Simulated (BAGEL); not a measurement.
# C2HF5 (pentafluoroethane) at HF/cc-pVDZ (density fitting with cc-pvqz-jkfit)

What is the vertical singlet–triplet gap of C2HF5 (pentafluoroethane) at HF/cc-pVDZ (density fitting with cc-pvqz-jkfit)? 

The calculation is run with BAGEL 1.2.2.

### 1 The molecule

The species is C2HF5 (8 atoms), meant as a singlet with charge 0. As SMILES, `FC(F)C(F)(F)F`. The coordinates come from a PBE0-D4/def2-TZVP relaxation.

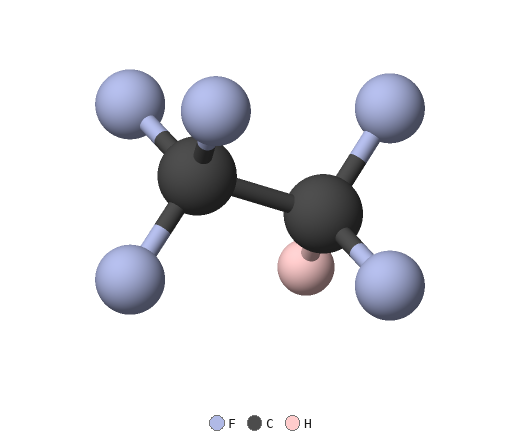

The structure, seen from a chosen angle (fluorine light blue, carbon dark grey, hydrogen pink).

### 2 The energy at HF/cc-pVDZ (density fitting with cc-pvqz-jkfit)

File calc.json:

```json
{ "bagel" : [

{
  "title" : "molecule",
  "basis" : "cc-pvdz.json",
  "df_basis" : "cc-pvqz-jkfit",
  "angstrom" : true,
  "geometry" : [
    { "atom" : "F", "xyz" : [    1.108900,   -0.553860,    1.234420 ] },
    { "atom" : "C", "xyz" : [    0.191970,   -0.710550,    0.267130 ] },
    { "atom" : "F", "xyz" : [   -0.910270,   -1.264250,    0.795780 ] },
    { "atom" : "C", "xyz" : [   -0.167930,    0.666540,   -0.306450 ] },
    { "atom" : "F", "xyz" : [    0.918210,    1.227580,   -0.833280 ] },
    { "atom" : "F", "xyz" : [   -0.654150,    1.470010,    0.628030 ] },
    { "atom" : "F", "xyz" : [   -1.077870,    0.524920,   -1.267700 ] },
    { "atom" : "H", "xyz" : [    0.591130,   -1.360390,   -0.517920 ] }
  ]
},
{
  "title" : "hf"
},
{
  "title" : "print",
  "file" : "orbitals.molden",
  "orbitals" : true
}

]}
```

The basis set cc-pVDZ is read from a file made from the Basis Set Exchange's data (not shown).

Started as:

```console
$ BAGEL_NUM_THREADS=1 BAGEL calc.json > calc.out
```

The program printed:

```text
* using 1 threads per process

  ===============================================================
  ===============================================================

  *** Geometry ***

  { "atom" : "F", "xyz" : [      2.095517,     -1.046644,      2.332716 ] },
  { "atom" : "C", "xyz" : [      0.362771,     -1.342745,      0.504803 ] },
  { "atom" : "F", "xyz" : [     -1.720161,     -2.389086,      1.503806 ] },
  { "atom" : "C", "xyz" : [     -0.317342,      1.259578,     -0.579107 ] },
  { "atom" : "F", "xyz" : [      1.735165,      2.319790,     -1.574671 ] },
  { "atom" : "F", "xyz" : [     -1.236164,      2.777916,      1.186805 ] },
  { "atom" : "F", "xyz" : [     -2.036879,      0.991955,     -2.395606 ] },
  { "atom" : "H", "xyz" : [      1.117074,     -2.570765,     -0.978727 ] },

  Number of auxiliary basis functions:      793

  Since a DF basis is specified, we compute 2- and 3-index integrals:
    o Being stored without compression. Storage requirement is 0.067 GB

  Number of basis functions:      103
  Number of electrons      :       58

    * METHOD: MOLECULE                             0.81

  *** RHF ***

  === Nuclear Repulsion ===
   360.7080805058

      * DIIS with orbital gradients will be used.

  === RHF iteration (cc-pvdz.json) ===
      0       -573.16864631          0.01773833           0.24
      1       -573.39499483          0.01314081           0.22
      2       -573.54104589          0.00106557           0.24
      3       -573.54312709          0.00018614           0.23
      4       -573.54319338          0.00007037           0.24
      5       -573.54320384          0.00002040           0.23
      6       -573.54320460          0.00000763           0.23
      7       -573.54320468          0.00000190           0.24
      8       -573.54320468          0.00000066           0.23
      9       -573.54320469          0.00000019           0.23
     10       -573.54320469          0.00000004           0.23
     11       -573.54320469          0.00000002           0.23
     12       -573.54320469          0.00000001           0.24
    * SCF iteration converged.

    * Permanent dipole moment:
           (   -0.256750,     0.449498,     0.453692) a.u.

    * METHOD: HF                                   3.37

    * METHOD: PRINT                                0.03

  ===============================================================
```

Wall time 4.5 s (1 thread of Arm Neoverse V1, shared host); peak memory 0.22 GiB.

### 3 The triplet

File input.json:

```json
{ "bagel": [

{
  "title": "molecule",
  "basis": "cc-pvdz.json",
  "df_basis": "cc-pvqz-jkfit",
  "angstrom": true,
  "geometry": [
    { "atom": "F", "xyz": [    1.108900,   -0.553860,    1.234420 ] },
    { "atom": "C", "xyz": [    0.191970,   -0.710550,    0.267130 ] },
    { "atom": "F", "xyz": [   -0.910270,   -1.264250,    0.795780 ] },
    { "atom": "C", "xyz": [   -0.167930,    0.666540,   -0.306450 ] },
    { "atom": "F", "xyz": [    0.918210,    1.227580,   -0.833280 ] },
    { "atom": "F", "xyz": [   -0.654150,    1.470010,    0.628030 ] },
    { "atom": "F", "xyz": [   -1.077870,    0.524920,   -1.267700 ] },
    { "atom": "H", "xyz": [    0.591130,   -1.360390,   -0.517920 ] }
  ]
},
{ "title": "uhf", "nopen": 2 },
{ "title": "print", "file": "orbitals.molden", "orbitals": true }

]}
```

The basis set cc-pVDZ is read from a file made from the Basis Set Exchange's data (not shown).

Started as:

```console
$ BAGEL_NUM_THREADS=1 BAGEL input.json > input.out
```

The program printed:

```text
* using 1 threads per process

  ===============================================================
  ===============================================================

  *** Geometry ***

  { "atom" : "F", "xyz" : [      2.095517,     -1.046644,      2.332716 ] },
  { "atom" : "C", "xyz" : [      0.362771,     -1.342745,      0.504803 ] },
  { "atom" : "F", "xyz" : [     -1.720161,     -2.389086,      1.503806 ] },
  { "atom" : "C", "xyz" : [     -0.317342,      1.259578,     -0.579107 ] },
  { "atom" : "F", "xyz" : [      1.735165,      2.319790,     -1.574671 ] },
  { "atom" : "F", "xyz" : [     -1.236164,      2.777916,      1.186805 ] },
  { "atom" : "F", "xyz" : [     -2.036879,      0.991955,     -2.395606 ] },
  { "atom" : "H", "xyz" : [      1.117074,     -2.570765,     -0.978727 ] },

  Number of auxiliary basis functions:      793

  Since a DF basis is specified, we compute 2- and 3-index integrals:
    o Being stored without compression. Storage requirement is 0.067 GB

  Number of basis functions:      103
  Number of electrons      :       58

    * METHOD: MOLECULE                             0.82

  *** Open-shell HF ***

  === Nuclear Repulsion ===
   360.7080805058

      * DIIS with orbital gradients will be used.

  === UHF iteration (cc-pvdz.json) ===
      0       -572.72150140          0.03444266           0.44
      1       -572.92823974          0.02771370           0.47
      2       -573.02079419          0.01860456           0.50
      3       -573.10210507          0.00081765           0.47
      4       -573.10291034          0.00043204           0.45
      5       -573.10316510          0.00028864           0.50
      6       -573.10338681          0.00019100           0.47
      7       -573.10355776          0.00012326           0.46
      8       -573.10364523          0.00008539           0.47
      9       -573.10370354          0.00006489           0.48
     10       -573.10372270          0.00005170           0.46
     11       -573.10374292          0.00003629           0.44
     12       -573.10375007          0.00001781           0.45
     13       -573.10375118          0.00000975           0.45
     14       -573.10375135          0.00000658           0.49
     15       -573.10375147          0.00000447           0.45
     16       -573.10375151          0.00000333           0.47
     17       -573.10375154          0.00000264           0.48
     18       -573.10375156          0.00000210           0.47
     19       -573.10375158          0.00000170           0.47
     20       -573.10375160          0.00000118           0.47
     21       -573.10375161          0.00000074           0.46
     22       -573.10375161          0.00000049           0.46
     23       -573.10375162          0.00000032           0.49
     24       -573.10375162          0.00000022           0.46
     25       -573.10375162          0.00000018           0.47
     26       -573.10375162          0.00000016           0.47
     27       -573.10375162          0.00000014           0.45
     28       -573.10375162          0.00000013           0.46
     29       -573.10375162          0.00000012           0.45
     30       -573.10375162          0.00000011           0.47
     31       -573.10375162          0.00000011           0.45
     32       -573.10375162          0.00000011           0.51
     33       -573.10375162          0.00000011           0.49
     34       -573.10375162          0.00000011           0.47
     35       -573.10375162          0.00000011           0.48
     36       -573.10375162          0.00000011           0.49
     37       -573.10375162          0.00000011           0.44
     38       -573.10375162          0.00000011           0.47
     39       -573.10375162          0.00000011           0.46
     40       -573.10375162          0.00000011           0.45
     41       -573.10375161          0.00000010           0.47
     42       -573.10375161          0.00000009           0.53
     43       -573.10375161          0.00000007           0.52
     44       -573.10375161          0.00000005           0.45
     45       -573.10375161          0.00000004           0.47
     46       -573.10375161          0.00000003           0.46
     47       -573.10375161          0.00000002           0.45
     48       -573.10375161          0.00000002           0.45
     49       -573.10375161          0.00000002           0.45
     50       -573.10375161          0.00000001           0.50
     51       -573.10375161          0.00000001           0.47
     52       -573.10375161          0.00000001           0.45
     53       -573.10375161          0.00000001           0.50
     54       -573.10375161          0.00000001           0.51
     55       -573.10375161          0.00000001           0.45
    * SCF iteration converged.

    * S^2 (UHF) is 2.0170

    * Permanent dipole moment:
           (   -0.219344,     0.371013,     0.411478) a.u.

    * METHOD: UHF                                 26.72

    * METHOD: PRINT                                0.03

  ===============================================================
```

It took 28 s on 1 thread of Arm Neoverse V1, shared host; peak memory 0.22 GiB.

### 4 What came out

At HF/cc-pVDZ (density fitting with cc-pvqz-jkfit):

| quantity | value |
| --- | --- |
| singlet: total energy | -573.54320 Eh |
| singlet: dipole moment | 1.75 D |
| singlet: HOMO energy | -15.07 eV |
| singlet: LUMO energy | 5.08 eV |
| singlet: HOMO–LUMO gap | 20.16 eV |
| triplet: total energy | -573.10375 Eh |
| triplet: dipole moment | 1.51 D |
| triplet: ⟨S²⟩ | 2.017 |
| vertical energy of the triplet above the singlet | 11.958 eV |

At this shape the triplet lies 11.96 eV (1154 kJ/mol) above the singlet.
